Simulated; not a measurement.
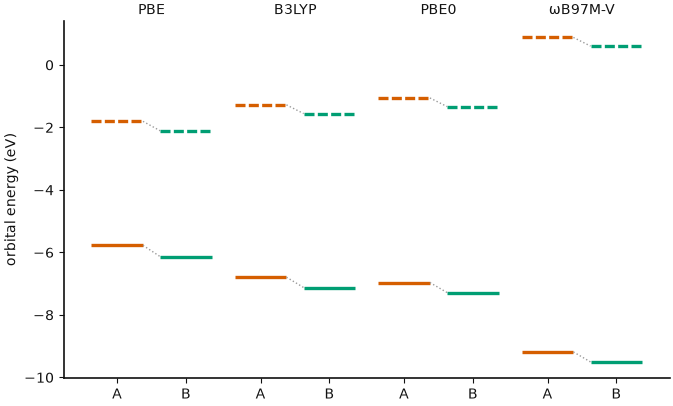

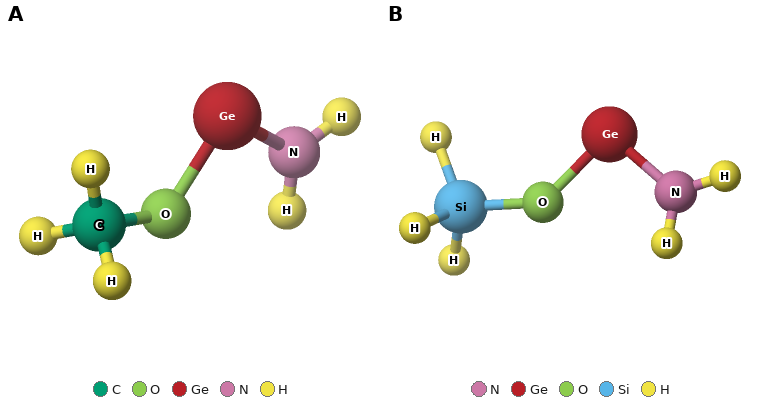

One change: A, CH₅GeNO (SMILES C[O][Ge][NH2]), becomes B, GeSiNH₅O (SMILES [NH2][Ge][O][SiH3]). CH₃ on O is replaced by SiH₃. HOMO (solid) and LUMO (dashed) computed in def2-TZVPP at PBE0-D4/def2-TZVP geometries, both minima by their frequencies, gas phase. Empty levels above zero depend strongly on the basis.

> What does the change do to HOMO and LUMO?

PBE: the HOMO falls by 0.36 eV, the LUMO falls by 0.30 eV, and the separation goes from 3.97 to 4.03 eV. B3LYP: the HOMO falls by 0.33 eV, the LUMO falls by 0.28 eV, and the separation goes from 5.52 to 5.57 eV. PBE0: the HOMO falls by 0.32 eV, the LUMO falls by 0.28 eV, and the separation goes from 5.91 to 5.95 eV. ωB97M-V: the HOMO falls by 0.32 eV, the LUMO falls by 0.28 eV, and the separation goes from 10.06 to 10.11 eV.

> Do the functionals agree on the effect?

They agree on the direction for both levels; the HOMO shift lies between −0.36 and −0.32 eV and the LUMO shift between −0.30 and −0.28 eV, while the separations themselves differ by up to 6.1 eV between functionals.

Caveats: one conformer of each flexible molecule.
